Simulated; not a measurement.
**Run report: C₂H₇NOSi, nudged elastic band (part 1 of 2)**

- system: C₂H₇NOSi, SMILES N[Si]1(O)CC1
- method: RKS B3LYP/def2-SVP

The run did not end well. One setting was made poor on purpose. It belongs to a series of runs on one base structure; here: band between the two ends.

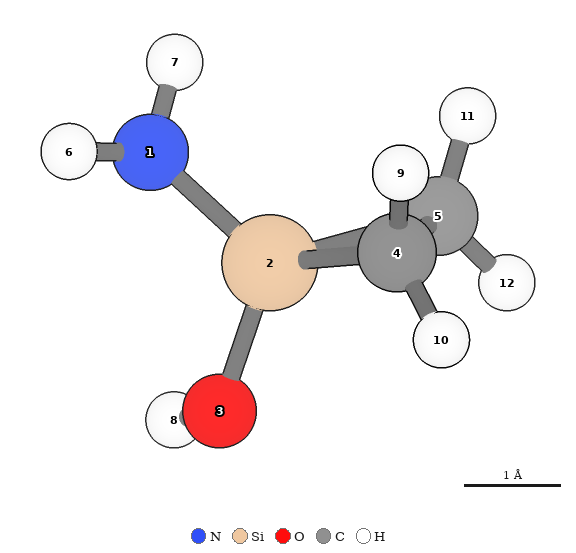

**Figure 1.** The input geometry (ball-and-stick view, seen at a tilt; atoms are numbered from 1 in the order of the input).

### Input file
```yaml
crystal:
  periodic: [false, false, false]
  atoms:
    - { symbol: "N", position_ang: [-1.549447, -0.230434, 1.10879] }
    - { symbol: Si, position_ang: [0.04745, -0.21807, 0.45968] }
    - { symbol: O, position_ang: [1.106694, -1.00828, 1.473952] }
    - { symbol: C, position_ang: [0.811229, 1.078654, -0.588775] }
    - { symbol: C, position_ang: [0.282638, -0.218006, -1.36288] }
    - { symbol: H, position_ang: [-1.764029, 0.271344, 1.966317] }
    - { symbol: H, position_ang: [-2.342313, -0.227611, 0.474849] }
    - { symbol: H, position_ang: [0.784898, -1.854442, 1.810412] }
    - { symbol: H, position_ang: [0.278577, 2.008254, -0.824863] }
    - { symbol: H, position_ang: [1.899259, 1.218298, -0.60175] }
    - { symbol: H, position_ang: [-0.547064, -0.044359, -2.060687] }
    - { symbol: H, position_ang: [1.069109, -0.83065, -1.821045] }
basis:
  gaussian: { orbitals: def2-SVP }
hamiltonian:
  xc: b3lyp
neb:
  order_check: false
  images: 7
  f_tol: 0.05
  max_iterations: 10
  initial_path: idpp
  final_atoms:
    - { symbol: "N", position_ang: [-1.54955837, -0.22897127, 1.10886851] }
    - { symbol: Si, position_ang: [0.04737639, -0.21881249, 0.46009724] }
    - { symbol: O, position_ang: [1.1061026, -1.0108768, 1.47287716] }
    - { symbol: C, position_ang: [0.81035667, 1.07852689, -0.58820311] }
    - { symbol: C, position_ang: [0.28344695, -0.21843322, -1.36243713] }
    - { symbol: H, position_ang: [-1.76342437, 0.27612225, 1.96474161] }
    - { symbol: H, position_ang: [-2.34198752, -0.22624397, 0.47430122] }
    - { symbol: H, position_ang: [0.78534748, -1.85726232, 1.80987913] }
    - { symbol: H, position_ang: [0.27366966, 2.00654259, -0.8214934] }
    - { symbol: H, position_ang: [1.89782639, 1.22198803, -0.60439339] }
    - { symbol: H, position_ang: [1.07205269, -0.83093279, -1.81716192] }
    - { symbol: H, position_ang: [-0.54420757, -0.04694888, -2.06307592] }
```

Run as:
```bash
dft run input.yaml --threads 2 --pin off --max-ram 3072MiB --backend cpu --events-out ev --progress --plain --runs-dir out
```

### What the program printed
```
Engine: dft, aarch64-unknown-linux-gnu
Functional definition: B3LYP
  parameter a0 = 0.2
  parameter ax = 0.72
  parameter ac = 0.81
  exchange = (1 - a0 - ax)*slater_x + ax*b88_x + a0*exact_x
  correlation = (1 - ac)*vwn_rpa_c + ac*lyp_c
1180 factors; integrals over basis functions are off by at most 3.4e-4 eV
mean field evaluation 1: about -13582.3494 eV, gradient 8.4e1 eV
mean field evaluation 2: about -13569.9147 eV, gradient 1.1e2 eV
mean field evaluation 4: about -13597.2601 eV, gradient 5.2e0 eV
mean field evaluation 8: about -13597.3204 eV, gradient 6.3e-2 eV
mean field evaluation 16: about -13597.3204 eV, gradient 3.1e-5 eV
mean field -13597.32037096 eV, -499.6923070381 hartree, gradient 3.1e-5 eV, S^2 0.000000; 0 other end points of the search recorded, 0 dependent functions left out
the calculation of the forces begins
reference -13597.32062012 eV, -499.6923161946 hartree; 24, 24 occupied and 85, 85 virtual orbitals, 1180 factors
1180 factors; integrals over basis functions are off by at most 9.6e-4 eV
mean field evaluation 32: about -13597.3204 eV, gradient 3.1e-5 eV
mean field -13597.32036767 eV, -499.6923069170 hartree, gradient 3.1e-5 eV, S^2 0.000000; 0 other end points of the search recorded, 0 dependent functions left out
[... from here on the field's lines of each further geometry are left out, up to the last ...]
NEB iter   1: max|band force component| = 2.058e0 eV/Å  barrier→ = 3.5190 eV  barrier← = 3.5190 eV  Δτ_max = 0.2000 Å  (235 SCF iters)
NEB iter   2: max|band force component| = 1.305e0 eV/Å  barrier→ = 3.1634 eV  barrier← = 3.1634 eV  Δτ_max = 0.2000 Å  (196 SCF iters)
NEB iter   3: max|band force component| = 1.426e0 eV/Å  barrier→ = 2.7485 eV  barrier← = 2.7485 eV  Δτ_max = 0.0996 Å  (198 SCF iters)
NEB iter   4: max|band force component| = 9.811e-1 eV/Å  barrier→ = 2.6113 eV  barrier← = 2.6113 eV  Δτ_max = 0.1002 Å  (176 SCF iters)
NEB iter   5: max|band force component| = 3.833e-1 eV/Å  barrier→ = 2.4991 eV  barrier← = 2.4991 eV  CI = image 4  Δτ_max = 0.1014 Å  (178 SCF iters)
NEB iter   6: max|band force component| = 4.839e-1 eV/Å  barrier→ = 2.4634 eV  barrier← = 2.4634 eV  CI = image 4  Δτ_max = 0.0505 Å  (178 SCF iters)
NEB iter   7: max|band force component| = 3.045e-1 eV/Å  barrier→ = 2.4450 eV  barrier← = 2.4450 eV  CI = image 4  Δτ_max = 0.0825 Å  (173 SCF iters)
NEB iter   8: max|band force component| = 2.101e-1 eV/Å  barrier→ = 2.4320 eV  barrier← = 2.4320 eV  CI = image 4  Δτ_max = 0.0213 Å  (175 SCF iters)
NEB iter   9: max|band force component| = 5.224e-2 eV/Å  barrier→ = 2.4300 eV  barrier← = 2.4300 eV  CI = image 4  Δτ_max = 0.0140 Å  (178 SCF iters)
the calculation of the forces begins
reference -13596.62963179 eV, -499.6669228416 hartree; 24, 24 occupied and 85, 85 virtual orbitals, 1180 factors
these checks for a lower state are left out or cut short: starts, cluster_reference, orbital_swaps, neighbouring_geometries, increment
1180 factors; integrals over basis functions are off by at most 5.1e-4 eV
mean field -13597.22210413 eV, -499.6886957988 hartree, gradient 8.3e-6 eV, S^2 0.000000; 0 other end points of the search recorded, 0 dependent functions left out
the calculation of the forces begins
reference -13597.22235245 eV, -499.6887049241 hartree; 24, 24 occupied and 85, 85 virtual orbitals, 1180 factors
NEB iter  10: max|band force component| = 7.029e-2 eV/Å  barrier→ = 2.4293 eV  barrier← = 2.4293 eV  CI = image 4  Δτ_max = 0.0070 Å  (173 SCF iters)
```

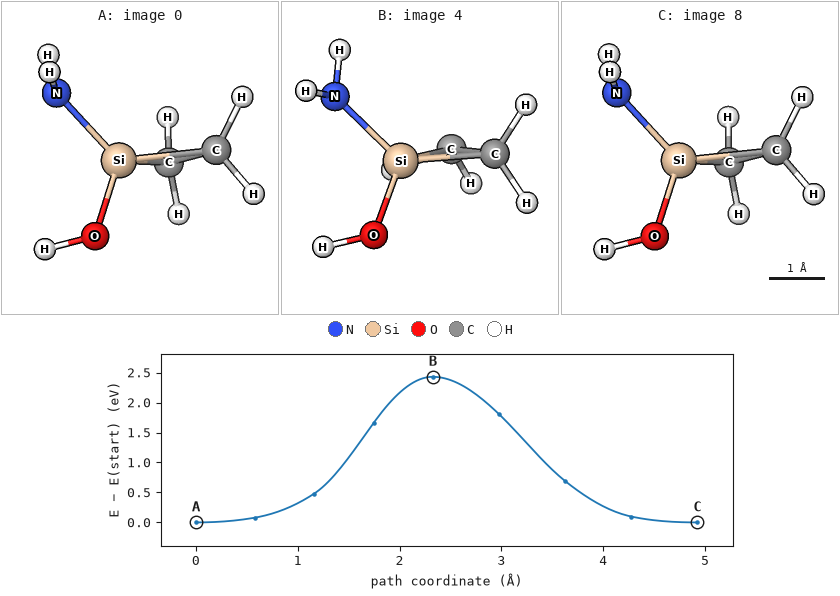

**Figure 2.** Images of the last band (counted from 0; ball-and-stick, seen at a tilt) above the energy along the path; the line is a cubic interpolation that uses the forces. The highest image is number 4, 2.429 eV above the start and 2.429 eV above the end (the climbing image); start and end have the same energy. The path is 4.92 Å long. The band had not converged after 10 iterations.

Time and hardware: the B3LYP/def2-SVP path search behind this (12 atoms in its input) lasted 3 min of wall time on 2 threads of Arm Neoverse V1, with a peak memory of 0.24 GiB. The host was shared, so the time is rough. The program was a development build.
